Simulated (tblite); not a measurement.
CH4O2Si: frequency calculation

- system: CH4O2Si
- method: GFN2-xTB, R-SCC (tblite 0.8.0)

The geometry was optimised with GFN2-xTB.

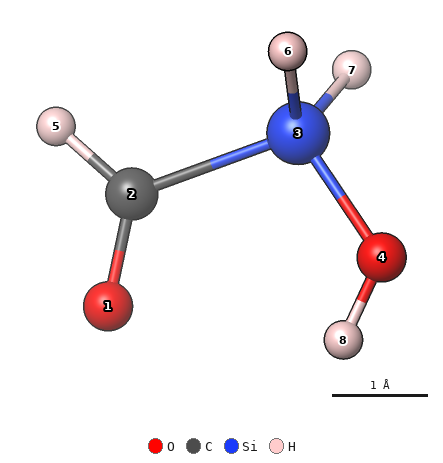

*The structure (ball-and-stick view, seen at a tilt; atoms are numbered from 1 in the order of the input).*

Bond lengths as drawn: C–H 1.11 Å, C–O 1.21 Å, C–Si 1.92 Å, H–O 0.96 Å, H–Si 1.46 Å and O–Si 1.62 Å.

Results in brief:

- outcome: converged
- total energy: −14.046166 hartree
- basis functions: 25
- largest force: 0.002 eV/Å
- HOMO: −10.28 eV
- LUMO: −7.75 eV
- zero-point energy: 0.047004 hartree
- dipole moment: 1.40 D
- wavenumbers, lowest and highest: 106 and 3604 cm⁻¹
- hardware: 1 thread of Intel Xeon @ 2.70GHz, 189 GiB of memory available, shared host
- peak memory: 0.067 GiB

The input (calc.py):
```python
"""GFN2-xTB harmonic vibrations"""
import json
import numpy as np
from tblite.interface import Calculator
from tblite.interface import symbols_to_numbers
from ase.data import atomic_masses

symbols = list(map(str, np.loadtxt("start.xyz", skiprows=2, usecols=0, dtype=str, ndmin=1)))
numbers = np.array(symbols_to_numbers(symbols))
positions = np.loadtxt("start.xyz", skiprows=2, usecols=(1, 2, 3), ndmin=2) / 0.52917721

tb = Calculator("GFN2-xTB", numbers, positions, charge=0, uhf=0)
tb.set("verbosity", 0)
tb.set("accuracy", 0.01)
res = tb.singlepoint()
h = 0.005  # bohr
n = positions.size
H, D = np.zeros((n, n)), np.zeros((n, 3))
for a in range(n):
    g, d = [], []
    for sign in (1, -1):
        x = positions.ravel().copy()
        x[a] += sign * h
        tb.update(x.reshape(-1, 3))
        y = tb.singlepoint()
        g.append(y.get('gradient').ravel())
        d.append(y.get('dipole'))
    H[a], D[a] = (g[0] - g[1]) / (2 * h), (d[0] - d[1]) / (2 * h)
mass = np.repeat(atomic_masses[numbers], 3)
H = (H + H.T) / 2 / np.sqrt(np.outer(mass, mass))
# project out translations and rotations
com = positions - atomic_masses[numbers] @ positions / atomic_masses[numbers].sum()
T = [np.tile(v, len(numbers)) for v in np.eye(3)] + [np.cross(com, v).ravel() for v in np.eye(3)]
U, sv, _ = np.linalg.svd((np.array(T) * np.sqrt(mass)).T)
Q = U[:, (sv > 1e-3 * sv.max()).sum():]
w, V = np.linalg.eigh(Q.T @ H @ Q)
freq = np.sign(w) * np.sqrt(np.abs(w)) * 5140.487
inten = (((Q @ V).T / np.sqrt(mass)) @ D) ** 2
inten = inten.sum(axis=1) * 974.88
print(f"E = {res.get('energy'):.8f} Eh, max gradient {np.abs(res.get('gradient')).max():.2e} Eh/bohr")
print("mode   frequency/cm^-1   IR/(km/mol)")
for i, (v, s) in enumerate(zip(freq, inten), 1):
    print(f"{i:4d} {v:14.2f} {s:14.3f}")
zpe = freq[freq > 0].sum() / 2 / 219474.63
print(f"imaginary modes: {(freq < -10).sum()}, zero-point energy {zpe:.6f} Eh = {zpe * 27.211386:.4f} eV")
out = {k: np.asarray(res.get(k)).tolist() for k in ("energy", "gradient", "charges", "dipole", "orbital-energies", "orbital-occupations")}
out.update(symbols=symbols, positions=(positions * 0.529177210903).tolist(), frequencies=freq.tolist(), intensities=inten.tolist(), zpe=zpe)
json.dump(out, open("results.json", "w"))
```

File start.xyz:
```
8

O     -1.147003     0.467636    -1.505395
C     -0.204986     0.866969    -0.861528
Si     0.480779    -0.160480     0.607051
O     -0.431060    -1.492294     0.689029
H      0.258636     1.837008    -1.131860
H      0.326837     0.621470     1.828603
H      1.861910    -0.523253     0.310301
H     -1.145113    -1.617057     0.063799
```

Run as:
```bash
python calc.py
```

The program's output:
```
E = -14.04616595 Eh, max gradient 2.78e-05 Eh/bohr
mode   frequency/cm^-1   IR/(km/mol)
   1         105.51          0.681
   2         132.68         14.329
   3         249.34        150.918
   4         404.82         33.804
   5         441.58         43.109
   6         590.15         16.296
   7         637.65         39.661
   8         715.97         20.030
   9         777.04        176.604
  10         787.38         52.972
  11         828.47        395.994
  12         930.29        186.530
  13        1362.55         31.711
  14        1736.54        150.134
  15        2290.14        387.085
  16        2311.44        106.879
  17        2726.60        159.646
  18        3604.30         51.475
imaginary modes: 0, zero-point energy 0.047004 Eh = 1.2790 eV
```

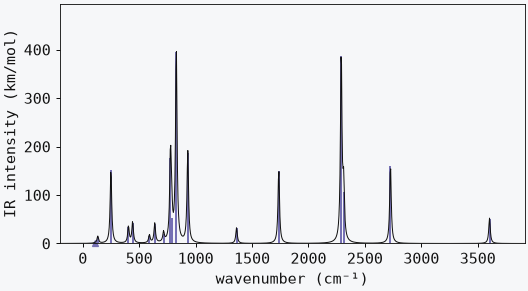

*Harmonic infrared spectrum, unscaled: sticks (degenerate modes added up, dark ones marked on the axis) with a Lorentzian envelope of 16 cm⁻¹ full width, scaled to the tallest stick.*

18 modes from 106 to 3604 cm⁻¹, none imaginary. The strongest line is at 828 cm⁻¹ (396 km/mol).

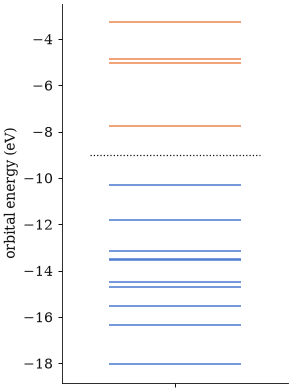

*Orbital energies near the frontier; the dotted line parts filled from empty levels, and levels within 0.02 eV of each other stand side by side.*

Highest filled −10.28 eV, lowest empty −7.75 eV, 2.53 eV apart.

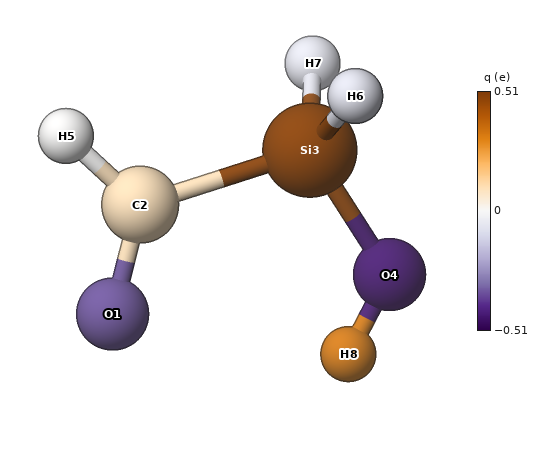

*Mulliken charges, as the colour of each atom (ball-and-stick view, seen at a tilt; atoms are numbered from 1 in the order of the input).*

By element: O −0.45 to −0.34, C +0.09, Si +0.49 and H −0.06 to +0.33 e.

Timing: the tblite run behind this (8 atoms in its input) needed 0.39 s (wall time) on one thread of Intel Xeon at 2.7 GHz. The machine was shared with other jobs, which can slow a run.
